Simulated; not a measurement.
## H-type MoS2 bilayer (3R stacking): dipole of the cell against applied field, fitted and tested on a withheld row

System: H-type MoS2 bilayer (3R stacking), 4 S and 2 Mo in the cell. Cell as run: a = 3.154, b = 3.154, c = 27.153 Å, angles 90.0, 90.0, 120.0°, 6 atoms. From the study “H-type MoS2 bilayer (3R stacking) in a perpendicular field”.

Method: plane-wave DFT, PBE-D3(BJ), built-in PAW; response to a field along the normal, atoms held. The program's warnings: xc potential rough in thin density. Semilocal functionals give gaps that are too small, and excitons are not included. Spin-orbit coupling is left out, which matters for the bands of elements this heavy.

Computed values, one withheld:

```csv
applied field (V/Å),dipole of the cell (e·Å)
-0.4,-0.1928
-0.3,-0.1436
-0.2,?
-0.1,-0.0453
-0.05,-0.0208
0,0.0038
0.05,0.0283
0.1,0.0529
0.2,0.1020
0.3,0.1511
0.4,0.2003
```

What dipole of the cell should the row at applied field = -0.2 V/Å hold? Fit a suitable law to the other rows.

**Law.** In a weak field the induced dipole is proportional to the field, so the points should lie on a straight line whose intercept is the permanent dipole. In symbols, p = c0 + c1 F, with dipole of the cell in e·Å.

**Fit.** Least squares on 10 rows: the means are 0.02 for F and 0.01359 for the value; the sums about the means are Sxx = 0.561 and Sxy = 0.275607. So c1 = Sxy/Sxx = 0.491278 and c0 = 0.01359 − c1 × 0.02 = 0.0037644.

```csv
applied field (V/Å),computed,fit,computed − fit
-0.4,-0.1928,-0.19275,-0.00005
-0.3,-0.1436,-0.14362,0.00002
-0.1,-0.0453,-0.04536,0.00006
-0.05,-0.0208,-0.02080,0.00000
0,0.0038,0.00376,0.00004
0.05,0.0283,0.02833,-0.00003
0.1,0.0529,0.05289,0.00001
0.2,0.1020,0.10202,-0.00002
0.3,0.1511,0.15115,-0.00005
0.4,0.2003,0.20028,0.00002
```

The slope, 0.491 e Å²/V, is the response of the cell; times 14.40 eV Å it is a polarisability volume α of 7.07 Å³. Over the cell's area of 8.612 Å², 4πα/A = 10.3 Å, which in a slab model is d (1 − 1/ε).

**Prediction.** At applied field = -0.2 V/Å the law predicts -0.09449 e·Å. The computed value is -0.0945 e·Å, within one unit of its last digit of the prediction. The row lies between fitted rows, so this is an interpolation. The miss is of the size of the rounding of the printed values.

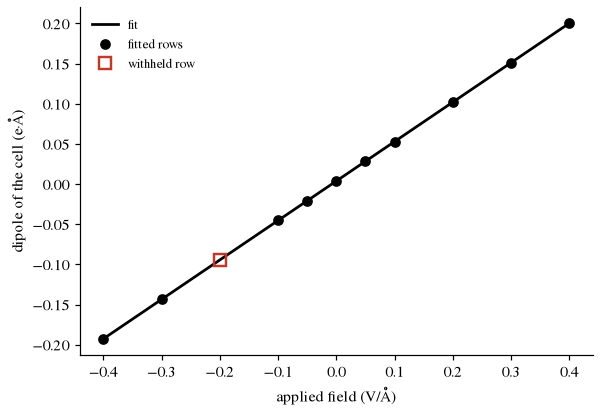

The rows, the fitted law and the withheld row.

Measured cost of this study's runs, whether or not they are used above (PBE-D3(BJ), MoS2, 6 atoms, k-mesh 18×18×1, cutoff 420 eV), all on 2 threads of Intel Xeon at 2.50GHz (Skylake/Cascade Lake), shared host:

| run | runs | wall time |
| --- | --- | --- |
| SCF, bands and DOS | 1 | 44 s |
| SCF and bands | 10 | 43 to 52 s each |

[Logs are printed without paths, hosts, clocks, repeated set-up lines and the standing remarks that a program may print on its own settings, such as how far it seeks lower states.]

[Hosts, paths, dates, database ids (printed as entryN), source tags and the programs' standing remarks are cut or masked in the printed files.]

[Maps of the electrostatic potential energy from the program leave out the sawtooth potential of an applied field or a dipole correction, so their vacuum need not be flat; planar profiles and work functions include it.]
